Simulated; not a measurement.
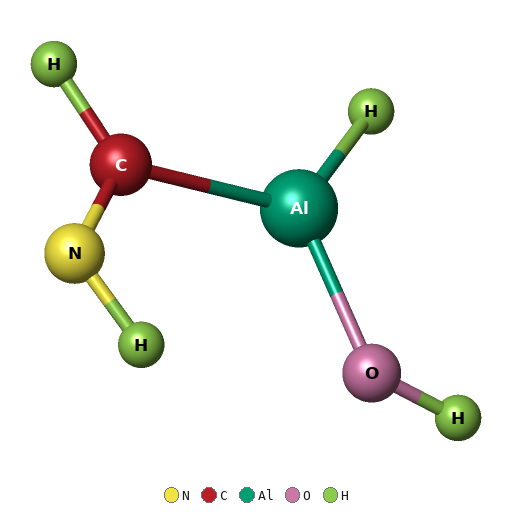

Starting geometry of the run.

Input:

```yaml
crystal:
  periodic: [false, false, false]
  atoms:
    - {symbol: N, position_ang: [-1.246490, 1.457523, 0.273193]}
    - {symbol: C, position_ang: [0.012610, 1.299125, 0.145440]}
    - {symbol: Al, position_ang: [0.809709, -0.484812, -0.132332]}
    - {symbol: O, position_ang: [-0.411028, -1.660792, -0.162199]}
    - {symbol: H, position_ang: [-1.736978, 0.560976, 0.211357]}
    - {symbol: H, position_ang: [0.599070, 2.226541, 0.202732]}
    - {symbol: H, position_ang: [2.338473, -0.857922, -0.310210]}
    - {symbol: H, position_ang: [-0.273168, -2.597736, -0.283881]}
basis:
  gaussian: {orbitals: "6-31G*"}
hamiltonian: {xc: {name: PBE}}
md: {timestep: 1 fs, n_steps: 30, ensemble: nvt_nose_hoover, temperature: 700, initial_velocities: maxwell_boltzmann, seed: 834}
```

Command:

```sh
dft run in.yaml --threads 2 --pin off --events-out ev --progress --plain --max-ram 4352MiB
```

Output (its end):

```
mean field -11226.15105151 eV, -412.5534417845 hartree, gradient 2.0e-5 eV, S^2 0.000000; 1 other end points of the search recorded, 0 dependent functions left out
the calculation of the forces begins
reference -11226.15109279 eV, -412.5534433017 hartree; 19, 19 occupied and 53, 53 virtual orbitals, 862 factors
md step    30: t =    30.00 fs  T =   297.4 K  F+E_penalty+E_count = -11226.15105151 eV  E_kin = 0.230644 eV  conserved = -11225.92866478 eV  (28 SCF iters)
Total energy: -11226.15109279 eV, -412.5534433017 hartree
Atom 0 at    -1.217879     1.413554     0.123710 Å, force     0.759701     0.903260     0.443318 eV/Å
Atom 1 at     0.075434     1.342341     0.331362 Å, force    -1.521286    -1.462599    -0.466445 eV/Å
Atom 2 at     0.783175    -0.424221    -0.182930 Å, force    -0.355622    -1.227153     0.206078 eV/Å
Atom 3 at    -0.420980    -1.783511    -0.015134 Å, force     0.674078     0.774801    -1.828062 eV/Å
Atom 4 at    -1.617740     0.495699    -0.110528 Å, force    -0.036124    -0.456764    -0.134992 eV/Å
Atom 5 at     0.564266     2.245207     0.639640 Å, force     0.431717     0.985957     0.212759 eV/Å
Atom 6 at     2.191231    -0.764725    -0.894459 Å, force    -0.098937     0.044767    -0.019473 eV/Å
Atom 7 at    -0.488327    -2.222341    -0.932680 Å, force     0.146473     0.437732     1.586817 eV/Å
Dipole moment:     0.262878    -0.151234    -0.251831 e Å
```

Self-consistency was reached.

Timing: the run behind this (8 atoms in its input) took 28 s of wall time on 2 threads of Arm Neoverse V2. The host was shared with other jobs. The program was a development build.
